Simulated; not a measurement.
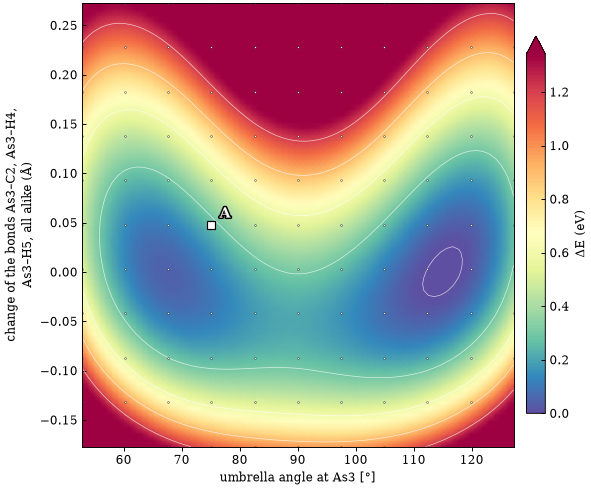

CH2AsB, SMILES B#C[AsH2]. Coordinates scanned: (1) umbrella angle at As3 (between each of its bonds and their common axis; 90 is planar); (2) change of the bonds As3–C2, As3–H4, As3–H5, all alike. Nothing is relaxed (all other coordinates rigid). Grid: 11 × 11 points. Points are written as (first, second). Energies are in eV, from the lowest grid point. All numbers below come from an electronic-structure code, RKS CAM-B3LYP-D4/def2-TZVP.

The picture shows a smooth colour map with a few white contour lines, dots at the grid points, one colour for all values above the top of the scale, the point A. Between grid points the surface is interpolated.

Question: Which way does the force act at A, and how strong is it?

Answer: A, at (75.1°, 0.048 Å), is not a stationary point. The computed force is 0.025 eV for each degree towards smaller values of the first coordinate and 4.2 eV for each Å towards smaller values of the second coordinate.

The run behind this (5 atoms in its input) took 12 min of wall time on one thread of Arm Neoverse V2. Launch command: `dft run input.yaml --threads 1 --pin off --max-ram 2560MiB --backend cpu --events-out ev --progress --plain --runs-dir out`. The host was shared, and the program was a development build.
